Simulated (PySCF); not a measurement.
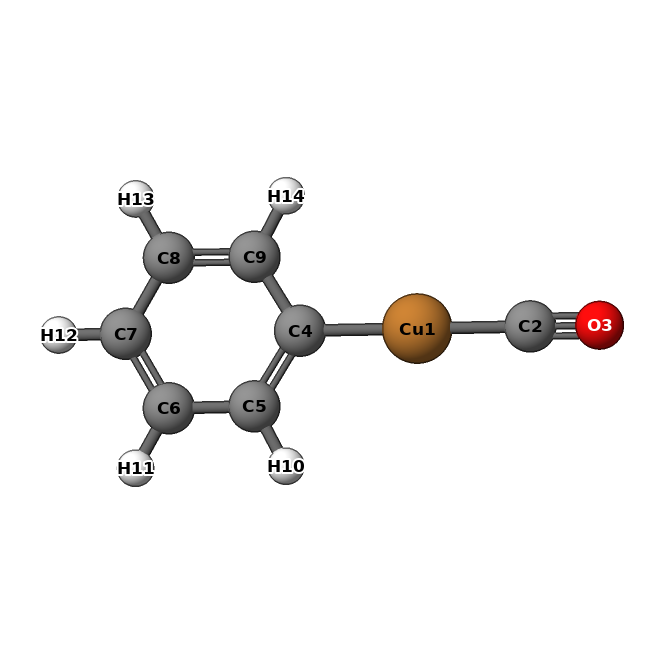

Atoms carry their numbers in the input. Charge 0, singlet. The geometry was computed by an optimisation with PBE0-D3(BJ)/def2-SVP. No frequency run is at hand to confirm it as a minimum.

What are the angles C2–Cu1–C4, Cu1–C2–O3, Cu1–C4–C5, C5–C4–C9, C6–C7–C8, C6–C7–H12, C5–C6–C7, C7–C6–H11, C5–C6–H11, C4–C5–C6, C4–C5–H10, C6–C5–H10?

```
    angle  degrees
C2–Cu1–C4    179.9
Cu1–C2–O3    179.7
Cu1–C4–C5    122.0
 C5–C4–C9    116.2
 C6–C7–C8    119.3
C6–C7–H12    120.3
 C5–C6–C7    120.0
C7–C6–H11    119.9
C5–C6–H11    120.0
 C4–C5–C6    122.2
C4–C5–H10    120.0
C6–C5–H10    117.8
```

Timing: the PBE0-D3(BJ)/def2-SVP geometry optimisation behind this (14 atoms in its input) took 3.5 min of wall time on one thread of Arm Neoverse V1, with a peak memory of 0.7 GiB. The host was shared with other jobs, which can slow a run.
